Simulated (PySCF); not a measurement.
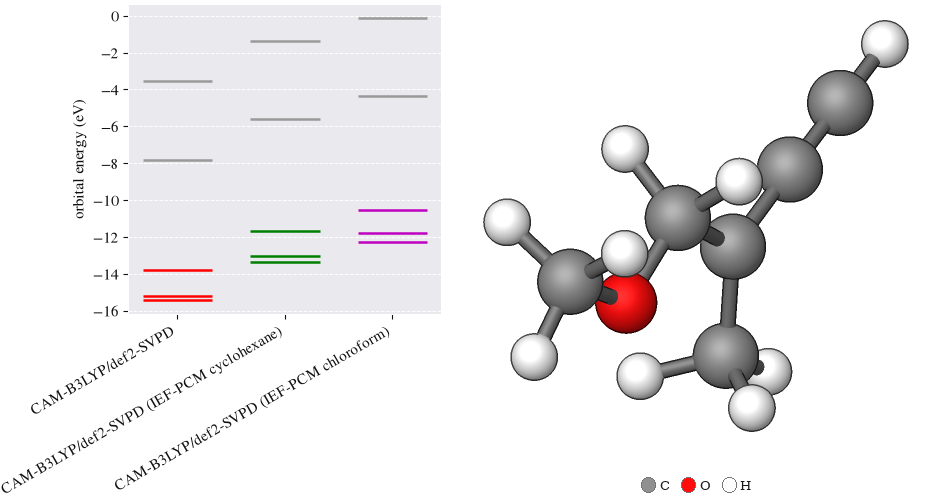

Frontier orbital energies of C₆H₉O⁺, SMILES C#C[C+](C)COC at one geometry, PySCF, at a PBE0-D3(BJ)/def2-SVP geometry (no frequency check). Empty levels are grey, levels within 0.1 eV stand side by side; all columns show the same few orbitals around the gap.

Question: Compare the HOMO-LUMO separations.

Answer: The separation grows from 5.94 eV (CAM-B3LYP/def2-SVPD) to 6.19 eV (CAM-B3LYP/def2-SVPD (IEF-PCM chloroform)).

| level | HOMO (eV) | LUMO (eV) | separation (eV) |
| --- | --- | --- | --- |
| CAM-B3LYP/def2-SVPD | −13.78 | −7.83 | 5.94 |
| CAM-B3LYP/def2-SVPD (IEF-PCM cyclohexane) | −11.70 | −5.62 | 6.09 |
| CAM-B3LYP/def2-SVPD (IEF-PCM chloroform) | −10.55 | −4.36 | 6.19 |

Limits of at least one run: empty levels above zero depend strongly on the basis; one conformer of a flexible molecule.

Run times: 3 timed runs behind this (TDDFT CAM-B3LYP/def2-SVPD; inputs of 16 atoms) took 46 to 52 s of wall time each, on one thread (processor not recorded).
